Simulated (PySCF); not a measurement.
**Cu(NCMe)(CN) (C3H3CuN2): what the electrons do**

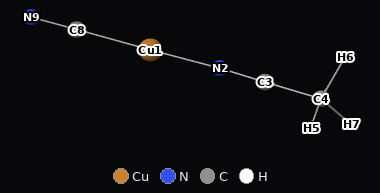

The molecule, with its atoms numbered as below. No frequency check shows the geometry to be a minimum.

Geometry (Å), atoms numbered from 1:

```
Cu1     -0.5865    0.0023   -0.0018
N2       1.1727    0.0312    0.0019
C3       2.3253    0.0041    0.0012
C4       3.7487   -0.0186    0.0009
H5       4.1118   -0.3007    0.9898
H6       4.1315    0.9703   -0.2539
H7       4.1053   -0.7422   -0.7331
C8      -2.4554   -0.0050   -0.0011
N9      -3.6088   -0.0136    0.0043
```

## 1. Bonding charge

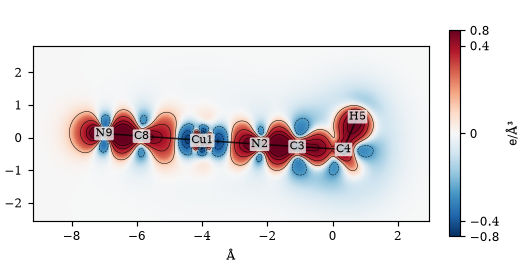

Deformation density (molecule less spherical, spin-averaged free atoms) in the plane of Cu1, N2, C3, C4, H5, C8 and N9; colour scale in e/Å³, logarithmic beyond ±0.1; red: gain, blue: loss.

PySCF calculation, CAM-B3LYP/def2-TZVP, gas phase; geometry: GFN2-xTB. This is a single-reference result, which may miss multireference character in this system.

How much density has each bond in this plane gained at its critical point, relative to the free atoms?

Answer. C8–N9: +1.10 e/Å³ at the bond critical point (bond length 1.15 Å, Mayer order 3.0). N2–C3: +0.99 e/Å³ at the bond critical point (bond length 1.15 Å, Mayer order 2.6). C4–H5: +0.74 e/Å³ at the bond critical point (bond length 1.09 Å, Mayer order 0.9). C3–C4: +0.50 e/Å³ at the bond critical point (bond length 1.42 Å, Mayer order 0.9). Cu1–C8: +0.15 e/Å³ at the bond critical point (bond length 1.87 Å, Mayer order 0.8). Cu1–N2: +0.03 e/Å³ at the bond critical point (bond length 1.76 Å, Mayer order 0.8); up to 0.6 Å beside the axis the gain reaches +0.41 e/Å³. In all, 2.3 electrons gather in the regions of gain relative to the promolecule. A small or negative value marks a very polar bond, one between electron-rich atoms, whose free-atom densities already overlap strongly, a long bond to a heavier atom, or a closed-shell contact such as a hydrogen bond.

## 2. Bond critical points

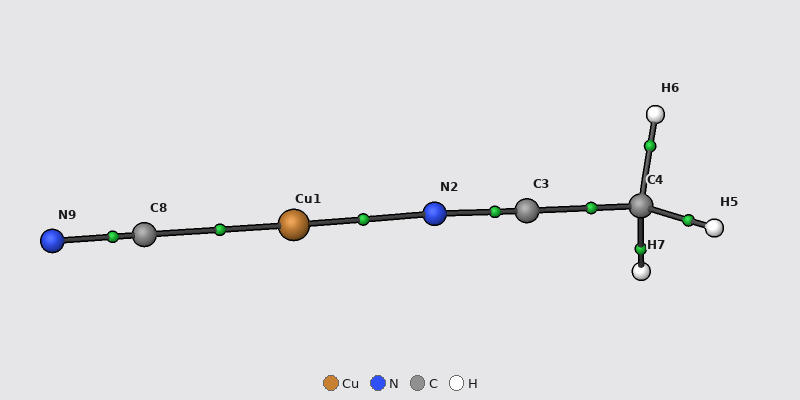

Molecular graph of the electron density (QTAIM): bond paths, bond critical points (green), ring points (magenta, if any); weak paths are dashed.

How many critical points of each kind are there, and does the count close?

Answer. 9 nuclei, 8 bond, 0 ring and 0 cage critical points: 9 − 8 + 0 − 0 = 1, as the Poincaré–Hopf relation requires.

Give the properties at the bond critical points.

Answer.
| bond | length (Å) | ρ (a.u.) | ∇²ρ (a.u.) | ε | H (a.u.) |
| --- | --- | --- | --- | --- | --- |
| C8–N9 | 1.153 | 0.505 | −0.33 | 0.00 | −1.010 |
| N2–C3 | 1.153 | 0.489 | −0.16 | 0.00 | −0.960 |
| C3–C4 | 1.424 | 0.286 | −0.84 | 0.00 | −0.312 |
| C4–H5 (3 alike) | 1.091 | 0.279 | −0.98 | 0.01 | −0.281 |
| Cu1–N2 | 1.759 | 0.146 | +0.75 | 0.00 | −0.063 |
| Cu1–C8 | 1.869 | 0.128 | +0.30 | 0.00 | −0.066 |

What kind of interaction is C8–N9?

Answer. Shared-shell (covalent): ρ = 0.505, ∇²ρ = −0.33, H = −1.010 a.u.

## 3. Local ionisation energy

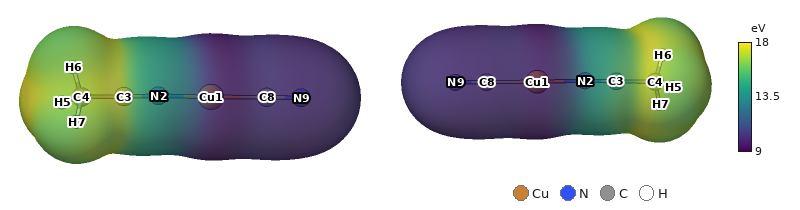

Average local ionisation energy on the surface of electron density 0.001 a.u. (back view left, front view right).

Locate the minima of the map.

Answer. The lowest value is 9.5 eV, 2.1 Å from Cu1. Further minima include 10.0 eV, 2.0 Å from N9; 15.9 eV, 1.3 Å from H7. For comparison, the highest occupied orbital lies at −8.8 eV.

What volume does the surface enclose, and what is the dipole moment?

Answer. About 124 Å³; the dipole moment is 13.8 D.

## 4. Removing or adding an electron

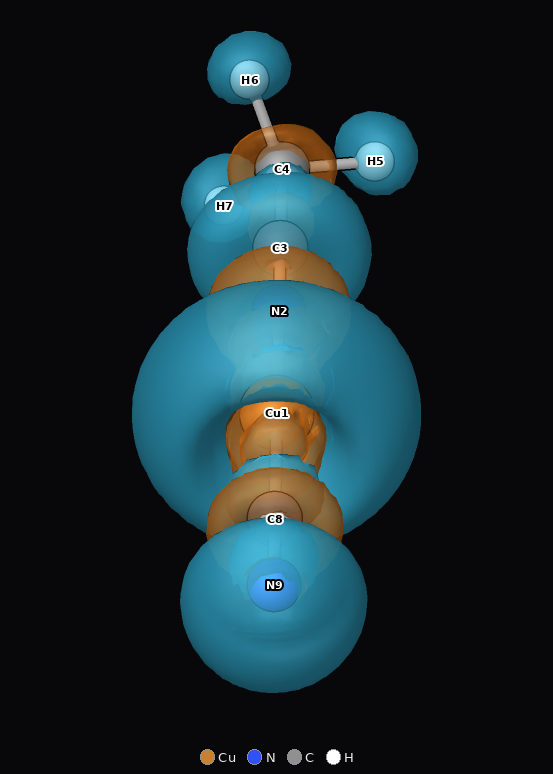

Fukui function f⁻ = ρ(N) − ρ(N−1) at fixed geometry, surfaces at ±0.015 e/Å³ (light blue positive, orange negative).

Level of theory: PBE0/def2-TZVP (PySCF), at a geometry from GFN2-xTB. This is a single-reference result, which may miss multireference character in this system.

Which atoms respond most to the removal of an electron?

Answer. f⁻ (Hirshfeld-condensed) is largest on Cu1 (0.52); the vertical ionisation energy is 9.27 eV (the stability of the cation's solution wasn't checked). Condensed values hint at sites of electrophilic attack but needn't mark the atom that reacts. Orbital relaxation makes it negative in places (0.28 e in all).

The PySCF runs shown took 49 s and 10 min on 1 thread of Arm Neoverse V2, on a shared host.
